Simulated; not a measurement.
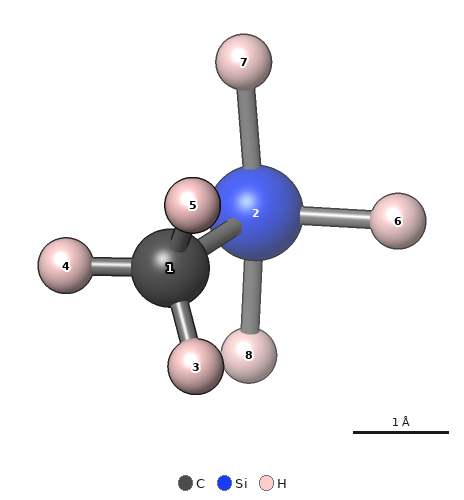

**Figure 1.** The input geometry (ball-and-stick view, seen at a tilt; atoms are numbered from 1 in the order of the input).

## CH6Si (charge −1): single-point calculation

The run: single-point calculation of CH6Si, charge −1, multiplicity 2. Method and program: r2SCAN/def2-TZVP, UKS.

The geometry was optimised with PBE0/def2-SVP.

The input:
```yaml
crystal:
  periodic: [false, false, false]
  atoms:
    - {symbol: C, position_ang: [-0.112922, 0.159510, -0.886590]}
    - {symbol: Si, position_ang: [0.324249, -0.401246, 0.932264]}
    - {symbol: H, position_ang: [-1.186863, 0.029969, -1.105492]}
    - {symbol: H, position_ang: [0.444962, -0.454140, -1.619323]}
    - {symbol: H, position_ang: [0.165239, 1.212353, -1.065784]}
    - {symbol: H, position_ang: [-0.509754, 0.515571, 1.839681]}
    - {symbol: H, position_ang: [1.664450, 0.545814, 0.990881]}
    - {symbol: H, position_ang: [-0.789351, -1.607830, 0.914362]}
basis:
  gaussian:
    orbitals: def2-TZVP
total_charge: -1
magnetization:
  spin_polarized: true
  initial_magnetization: 1
hamiltonian:
  xc: {name: r2SCAN}
```

Hardware: 1 thread of AMD EPYC (Zen 5), 32 GiB of memory available, shared host.

Launch command:
```bash
dft run input.yaml --threads 1 --pin off --max-ram 3480MiB --events-out events.jsonl --progress --plain --runs-dir runs
```

Output:
```
Functional definition: r2SCAN
  name "r2SCAN"
  parameter k0 = 0.174
  parameter k1 = 0.065
  parameter a1 = 4.9479
  exchange = r2scan_x(k0 = k0, k1 = k1, a1 = a1)
  correlation = r2scan_c
696 factors; their error is unknown
mean field evaluation 1: about -9007.6079 eV, gradient 2.2e1 eV
mean field evaluation 2: about -9005.8569 eV, gradient 2.8e1 eV
mean field evaluation 4: about -9010.0084 eV, gradient 6.2e-1 eV
mean field evaluation 8: about -9009.9963 eV, gradient 1.7e-1 eV
mean field evaluation 16: about -9009.9964 eV, gradient 8.8e-5 eV
mean field -9009.99639686 eV, -331.1112603898 hartree, gradient 8.8e-5 eV, S^2 0.757540; 0 other end points of the search recorded, 0 dependent functions left out
reference -9009.99641087 eV, -331.1112609045 hartree; 14, 13 occupied and 90, 91 virtual orbitals, 696 factors
Total energy: -9009.99641087 eV, -331.1112609045 hartree
```

Results in brief:

```csv
quantity,value
outcome,converged
total energy,−331.111261 hartree
basis functions,104
⟨S²⟩,0.758
SCF solution under orbital rotations,stable
wall time,1.7 s
peak memory,0.17 GiB
```
